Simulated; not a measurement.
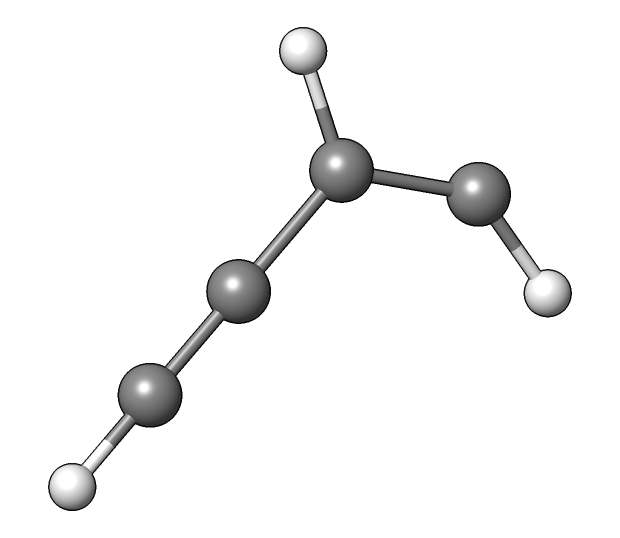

Ball-and-stick drawing of a structure. Colours: carbon grey, hydrogen white.

State: neutral, doublet. The computed structure is the end point of a PBE-D4/def2-SVP optimisation. No frequency run is at hand to confirm it as a minimum.

> Which formula does it have?

C₄H₃, 7 atoms: 4 carbon and 3 hydrogen.

> How many atoms are distinct by symmetry?

7: 1 C, 1 C, 1 C, 1 C, 1 H, 1 H, 1 H.

> Count the bonded pairs by element.

3 C–C, 3 C–H. Sticks follow a distance rule.

> Give the symmetry (Schoenflies symbol).

Cs.

Timing: a run of the calculation behind this (7 atoms in its input) took 15 s of wall time on 2 threads of Intel Xeon Platinum 8259CL. The host was shared, so the time is rough. The program was a development build.
